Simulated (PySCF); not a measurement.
# Run report: C3H3BrF2Si, geometry relaxation

C3H3BrF2Si, computed with PBE0-D3(BJ)/def2-SVP geometry optimisation, gas phase (PySCF 2.14.0).

It belongs to a series of runs on one base structure; here: H on C replaced by F.

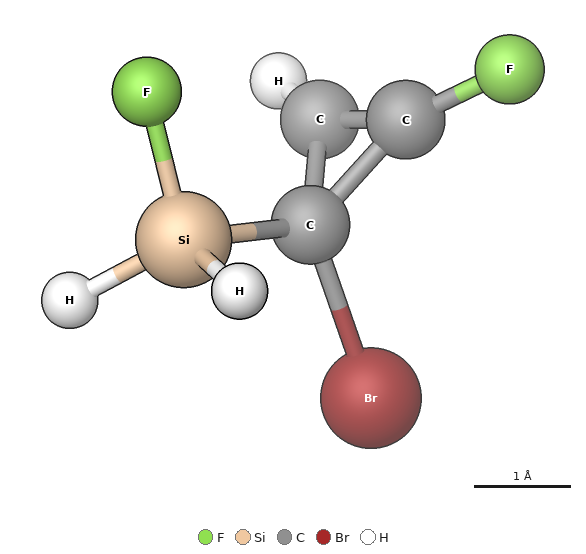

Figure 1. The input geometry (ball-and-stick view, seen at a tilt). Bond lengths as drawn: Br–C 2.01 Å, C–C 1.29 to 1.53 Å, C–F 1.32 Å, C–H 1.07 Å, C–Si 1.89 Å, F–Si 1.62 Å and H–Si 1.43 to 1.45 Å.

**The input**
```
{"job": {"xc": "PBE0", "basis": "def2-SVP", "d3": "d3bj", "grid": 1, "shake": 0.01, "kind": "geom"}, "charge": 0, "multiplicity": 1}
F     -1.039840     0.213930     1.960830
Si    -1.482780     0.117470     0.404680
C      0.165840    -0.025190    -0.499530
Br    -0.105470    -0.125330    -2.487450
C      1.493910     0.589730    -0.065390
C      1.392340    -0.692410     0.008870
F      1.929780    -1.863930     0.290220
H     -2.216180    -1.101910     0.254390
H     -2.131820     1.370360     0.065530
H      2.044640     1.496360     0.046800
```

The first line tells a small driver script what to run in PySCF; the rest is the geometry in Å.

Run on 1 CPU thread, shared host.

Run as:
```bash
OMP_NUM_THREADS=1 python <driver script> task.json out
```

**The program's output**
```
step   0  E = -3178.02869173  max force = 0.027208
step   1  E = -3178.03436674  max force = 0.004133
step   2  E = -3178.03443345  max force = 0.001450
step   3  E = -3178.03445431  max force = 0.000481
step   4  E = -3178.03445946  max force = 0.000530
step   5  E = -3178.03446616  max force = 0.000385
optimisation converged
```

**Trajectory as extended XYZ (Å, eV, eV/Å), 6 frames, from step=0 to step=5**
```
10
Properties=species:S:1:pos:R:3:forces:R:3 step=0 energy=-86478.56551
F    -1.0398    0.2139    1.9608    0.0155   0.0502   0.3874
Si   -1.4828    0.1175    0.4047    1.3854   0.3481   0.0954
C     0.1658   -0.0252   -0.4995    1.3991  -0.4022   0.0386
Br   -0.1055   -0.1253   -2.4874   -0.2807   0.0048   0.1871
C     1.4939    0.5897   -0.0654   -0.4779  -0.3397   0.0939
C     1.3923   -0.6924    0.0089   -0.5751  -1.0810   0.0336
F     1.9298   -1.8639    0.2902   -0.4835   1.0627  -0.2908
H    -2.2162   -1.1019    0.2544   -0.7707  -0.8226  -0.2748
H    -2.1318    1.3704    0.0655   -0.4786   0.4515  -0.2774
H     2.0446    1.4964    0.0468    0.2666   0.7282   0.0071
10
Properties=species:S:1:pos:R:3:forces:R:3 step=1 energy=-86478.71994
F    -1.0277    0.2025    2.0904    0.0236  -0.0114   0.0100
Si   -1.4085    0.1014    0.5100   -0.0184  -0.0238  -0.0013
C     0.1970   -0.0341   -0.4471    0.2125   0.0207   0.0965
Br   -0.4010   -0.0506   -2.3678   -0.0235  -0.0007  -0.0735
C     1.5366    0.5844   -0.1125   -0.0735   0.0487  -0.0135
C     1.4336   -0.7069   -0.1137    0.0153  -0.0114  -0.0304
F     1.9930   -1.8646    0.0174   -0.0326  -0.0468   0.0197
H    -2.2224   -1.1196    0.2963   -0.0394  -0.0291   0.0086
H    -2.1199    1.3416    0.1218   -0.0226   0.0570  -0.0071
H     2.0693    1.5257   -0.0158   -0.0414  -0.0033  -0.0092
10
Properties=species:S:1:pos:R:3:forces:R:3 step=2 energy=-86478.72175
F    -1.0188    0.1940    2.0879    0.0163  -0.0066   0.0076
Si   -1.4079    0.1002    0.5088   -0.0219  -0.0032  -0.0289
C     0.2003   -0.0348   -0.4491    0.0746  -0.0037   0.0634
Br   -0.3959   -0.0526   -2.3760   -0.0122  -0.0023  -0.0239
C     1.5346    0.5858   -0.1138   -0.0337  -0.0069  -0.0082
C     1.4351   -0.7070   -0.1123    0.0184   0.0005  -0.0265
F     1.9901   -1.8666    0.0255   -0.0262   0.0023   0.0132
H    -2.2311   -1.1178    0.2983   -0.0065   0.0063   0.0007
H    -2.1164    1.3481    0.1277    0.0049   0.0037   0.0038
H     2.0602    1.5304   -0.0181   -0.0137   0.0099  -0.0011
10
Properties=species:S:1:pos:R:3:forces:R:3 step=3 energy=-86478.72232
F    -1.0103    0.1840    2.0849    0.0016  -0.0025   0.0067
Si   -1.4069    0.0996    0.5067   -0.0068   0.0049  -0.0185
C     0.2026   -0.0362   -0.4494   -0.0183  -0.0194   0.0247
Br   -0.3959   -0.0571   -2.3796   -0.0005  -0.0035  -0.0016
C     1.5326    0.5869   -0.1153    0.0082  -0.0026  -0.0065
C     1.4364   -0.7066   -0.1103    0.0116   0.0028  -0.0192
F     1.9875   -1.8668    0.0353   -0.0053   0.0115   0.0090
H    -2.2386   -1.1128    0.2950    0.0028   0.0104  -0.0044
H    -2.1090    1.3538    0.1327    0.0064  -0.0051   0.0056
H     2.0518    1.5351   -0.0210    0.0003   0.0035   0.0040
10
Properties=species:S:1:pos:R:3:forces:R:3 step=4 energy=-86478.72246
F    -1.0091    0.1778    2.0842   -0.0042  -0.0016   0.0019
Si   -1.4067    0.0998    0.5056    0.0022   0.0054  -0.0048
C     0.2032   -0.0377   -0.4491   -0.0273  -0.0196   0.0098
Br   -0.3972   -0.0621   -2.3799    0.0035  -0.0030   0.0046
C     1.5322    0.5875   -0.1167    0.0115   0.0047  -0.0090
C     1.4375   -0.7062   -0.1093    0.0014   0.0051  -0.0113
F     1.9883   -1.8656    0.0414    0.0043   0.0055   0.0060
H    -2.2428   -1.1085    0.2904    0.0016   0.0052  -0.0052
H    -2.1042    1.3575    0.1358    0.0042  -0.0013   0.0035
H     2.0490    1.5372   -0.0236    0.0029  -0.0004   0.0045
10
Properties=species:S:1:pos:R:3:forces:R:3 step=5 energy=-86478.72264
F    -1.0116    0.1646    2.0843   -0.0104  -0.0008  -0.0070
Si   -1.4068    0.1004    0.5040    0.0108   0.0037   0.0170
C     0.2040   -0.0415   -0.4476   -0.0198  -0.0130  -0.0117
Br   -0.4000   -0.0748   -2.3787    0.0061  -0.0015   0.0082
C     1.5316    0.5891   -0.1206    0.0064   0.0124  -0.0124
C     1.4405   -0.7047   -0.1068   -0.0116   0.0081   0.0086
F     1.9931   -1.8615    0.0547    0.0147  -0.0050  -0.0012
H    -2.2517   -1.0991    0.2783   -0.0012  -0.0034  -0.0041
H    -2.0933    1.3660    0.1419    0.0008   0.0046  -0.0007
H     2.0444    1.5414   -0.0306    0.0043  -0.0050   0.0033
```

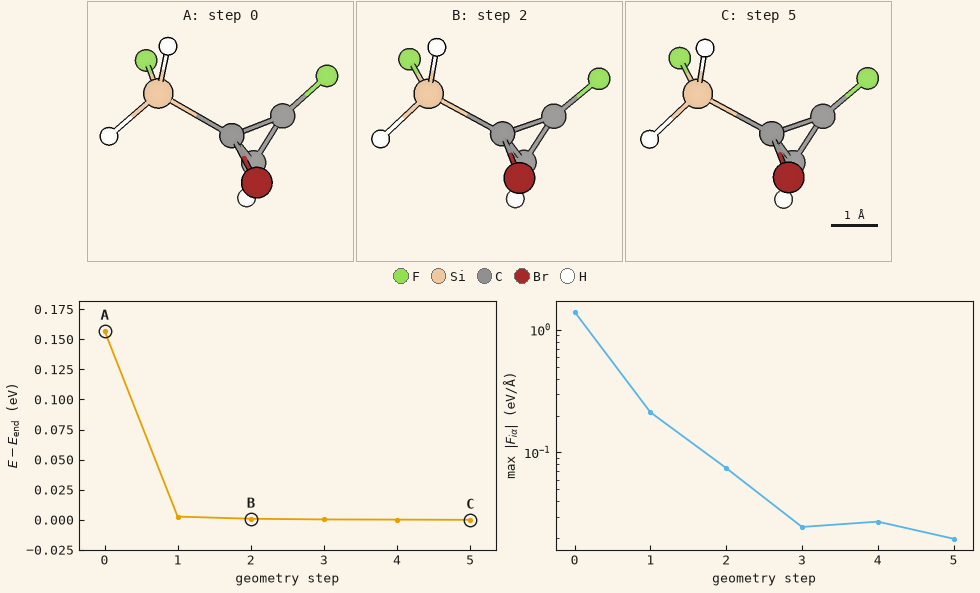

Figure 2. Frames of the relaxation (ball-and-stick view, seen at a tilt) above the curves, on which the letters mark them (steps are counted from 0).

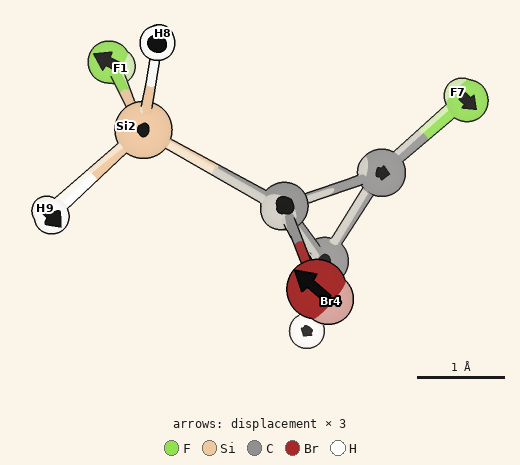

Figure 3. Start (faint) and end (solid) with the displacements as black arrows, magnified 3 times (ball-and-stick view, seen at a tilt). The two geometries are laid on each other by the best rigid fit. After 5 geometry steps the energy has fallen by 0.157 eV. Largest force component: 1.4 eV/Å at the start, 0.02 eV/Å at the end. The largest move after the best rigid fit is that of Br4, 0.18 Å. By element the largest moves are Br 0.18 Å, F 0.11 Å, H 0.10 Å, C 0.10 Å, Si 0.05 Å. Distances before and after: Si2–H8 1.431 → 1.484 Å, C3–C6 1.486 → 1.444 Å, Si2–H9 1.451 → 1.485 Å, C6–F7 1.319 → 1.292 Å. Among the angles that change: Si2–C3–Br4 111.1° → 103.2°, H8–Si2–H9 118.8° → 112.9°, Si2–C3–C6 126.3° → 130.6°. (Atoms are counted from 1 in the order of the input.)

**Results in brief**

- outcome: converged
- total energy: −3178.034466 hartree
- dipole moment: 1.57 D
- point group: C1
- wall time: 52 s
- peak memory: 0.53 GiB

Hardware used: one thread of Arm Neoverse V2. The machine was shared with other jobs.
